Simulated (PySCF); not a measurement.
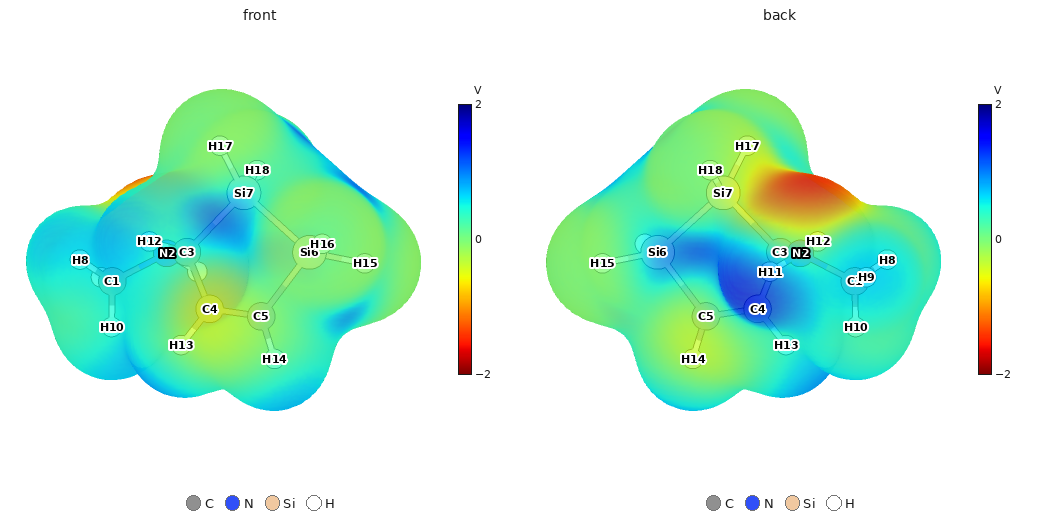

Figure. C4H11NSi2 (SMILES CN[C@H]1C=C[SiH2][SiH2]1). The molecular electrostatic potential painted on the density surface at 0.002 e/bohr³, seen from the front and from behind; red is negative and blue positive.

Geometry: GFN2-xTB.

Computed with CAM-B3LYP/def2-SVPD, SCF density, gas phase in PySCF.

```yaml
atoms:
  - { symbol: C, position_ang: [2.7138, -0.1724, -0.1939] }
  - { symbol: N, position_ang: [1.4571, -0.6418, 0.3508] }
  - { symbol: C, position_ang: [0.3606, 0.3238, 0.3401] }
  - { symbol: C, position_ang: [-0.2349, 0.5209, -1.0275] }
  - { symbol: C, position_ang: [-1.5283, 0.3886, -1.3034] }
  - { symbol: Si, position_ang: [-2.7208, -0.0448, 0.0932] }
  - { symbol: Si, position_ang: [-0.9896, -0.2263, 1.6090] }
  - { symbol: H, position_ang: [3.0346, 0.6994, 0.3778] }
  - { symbol: H, position_ang: [3.4603, -0.9573, -0.0746] }
  - { symbol: H, position_ang: [2.6763, 0.1080, -1.2567] }
  - { symbol: H, position_ang: [1.1621, -1.4843, -0.1334] }
  - { symbol: H, position_ang: [0.7949, 1.2788, 0.6620] }
  - { symbol: H, position_ang: [0.4783, 0.7537, -1.8138] }
  - { symbol: H, position_ang: [-1.8675, 0.5313, -2.3211] }
  - { symbol: H, position_ang: [-3.4906, -1.2437, -0.2722] }
  - { symbol: H, position_ang: [-3.7020, 1.0355, 0.2650] }
  - { symbol: H, position_ang: [-0.9791, 0.6917, 2.7542] }
  - { symbol: H, position_ang: [-0.6340, -1.5547, 2.1130] }
```

**Where is the surface potential most negative and most positive?**

The most negative region (about −1.5 V) lies over N2, the most positive (about +1.3 V) over H11. N2 is a likely acceptor of a hydrogen bond.

**How polar is the molecule by this calculation?**

Its dipole moment is 1.27 D.

The TDDFT CAM-B3LYP/def2-SVPD run behind this (18 atoms in its input) took 69 s on one thread of Arm Neoverse V1, with a peak memory of 1.1 GiB. The host was shared with other jobs.
